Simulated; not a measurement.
Ta₁₆N₁₅ (cell with a defect)

The calculation's input:

```
crystal:
  lattice:
    - [-4.42, 4.42, 4.42]
    - [4.42, -4.42, 4.42]
    - [4.42, 4.42, -4.42]
  atoms:
    - { symbol: Ta, position: [0.0, 0.25, 0.75] }
    - { symbol: Ta, position: [0.0, 0.5, 0.5] }
    - { symbol: Ta, position: [0.0, 0.75, 0.25] }
    - { symbol: Ta, position: [0.25, 0.0, 0.75] }
    - { symbol: Ta, position: [0.0, 0.0, 0.0] }
    - { symbol: Ta, position: [0.25, 0.25, 0.5] }
    - { symbol: Ta, position: [0.25, 0.5, 0.25] }
    - { symbol: Ta, position: [0.5, 0.75, 0.75] }
    - { symbol: Ta, position: [0.25, 0.75, 0.0] }
    - { symbol: Ta, position: [0.5, 0.0, 0.5] }
    - { symbol: Ta, position: [0.5, 0.25, 0.25] }
    - { symbol: Ta, position: [0.75, 0.5, 0.75] }
    - { symbol: Ta, position: [0.5, 0.5, 0.0] }
    - { symbol: Ta, position: [0.75, 0.75, 0.5] }
    - { symbol: Ta, position: [0.75, 0.0, 0.25] }
    - { symbol: Ta, position: [0.75, 0.25, 0.0] }
    - { symbol: "N", position: [0.5, 0.0, 0.0] }
    - { symbol: "N", position: [0.5, 0.25, 0.75] }
    - { symbol: "N", position: [0.75, 0.5, 0.25] }
    - { symbol: "N", position: [0.5, 0.5, 0.5] }
    - { symbol: "N", position: [0.75, 0.75, 0.0] }
    - { symbol: "N", position: [0.75, 0.0, 0.75] }
    - { symbol: "N", position: [0.0, 0.25, 0.25] }
    - { symbol: "N", position: [0.75, 0.25, 0.5] }
    - { symbol: "N", position: [0.0, 0.5, 0.0] }
    - { symbol: "N", position: [0.0, 0.75, 0.75] }
    - { symbol: "N", position: [0.25, 0.0, 0.25] }
    - { symbol: "N", position: [0.0, 0.0, 0.5] }
    - { symbol: "N", position: [0.25, 0.25, 0.0] }
    - { symbol: "N", position: [0.25, 0.5, 0.75] }
    - { symbol: "N", position: [0.25, 0.75, 0.5] }
scf:
  occupations: { method: gaussian, width: 0.1 }
output:
  forces: true
  stress: false
  eigenvalues: true
  write_density: true
  write_potential: true
  elf: true
  volumetric_format: npy
hamiltonian:
  xc: pbe
kpoints:
  mp_grid: { grid: [6, 6, 6] }
relax:
  f_tol: 0.01
  max_steps: 60
  cell: { stress_tol: 0.05 }
```

Run with:

```sh
dft run input.yaml --threads 4 --pin off --max-ram 10240MiB --backend cpu --events-out ev --progress --plain --runs-dir out
```

The fields are those of the relaxed geometry.

Computed without spin polarisation.

Method: DFT PBE, scalar-relativistic, plane waves, PAW.

The density is the valence pseudo-density of a PAW calculation; it isn't the true density close to the nuclei.

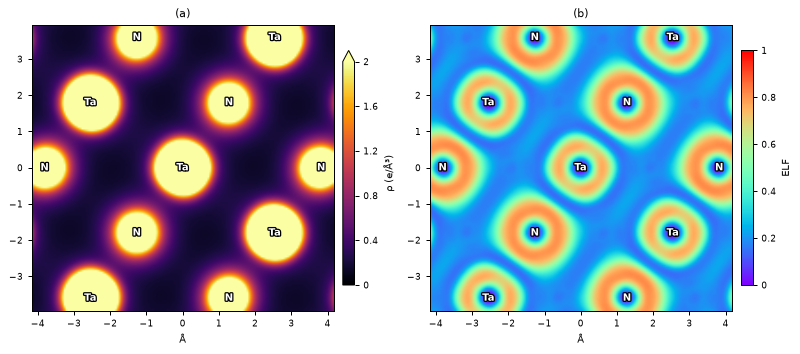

Figure 1. (a) valence charge density (pseudo); (b) electron localisation function on the (100) plane of the calculation cell.

**What does the map show?**

The section cuts through Ta and N sites.
Ta–N (2.20 Å): ρ at the midpoint is about 0.54 e/Å³; the ELF peaks at about 0.80 in the valence shell of N, 0.6 Å from its nucleus, and is about 0.15 at the midpoint (no shared electron pair shows on this line).
Ta–Ta (3.12 Å): the density is about 0.24 e/Å³ at the midpoint; the ELF is about 0.25 at the midpoint: no localised pair shows between them.
Between the atoms the lowest density in this plane is 0.14 e/Å³.
The features right at Ta lie inside the PAW spheres, where the map follows smoothed inner orbitals and isn't to be read closely.

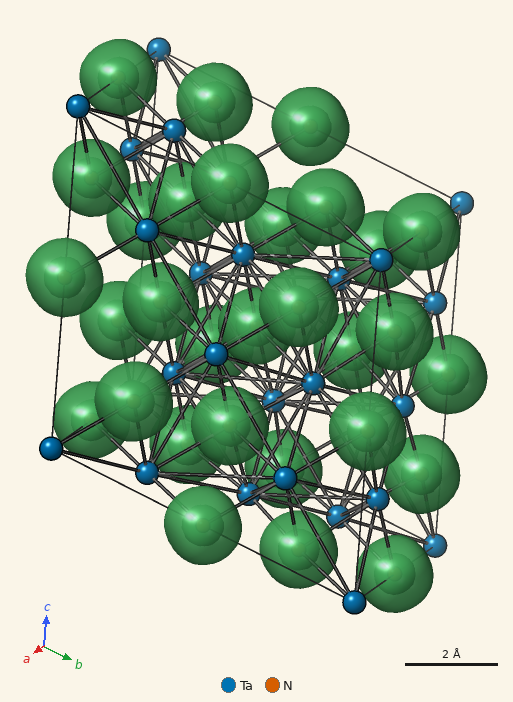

Figure 2. Isosurface of the electron localisation function at 0.7 (green), seen slightly off an axis. Core shells and regions of very low density are left out. Sticks mark near contacts.

**Describe the localisation domains.**

The ELF exceeds this value in 15 regions wrapped around N (the valence shell of each), counted in one cell of 31 atoms. Any copies at cell faces, edges or corners count once.


 Ta–Ta (2.91 Å): the ELF is about 0.40 at the midpoint.

**Does the calculation give a band gap?**

It is gapless in this calculation (a metal or semimetal).

A run of the PBE cell relaxation behind this (31 atoms in its input) took 2.9 min of wall time on 4 threads of Arm Neoverse V1, with a peak memory of 1.8 GiB. The host was shared with other jobs. The program was a development build.
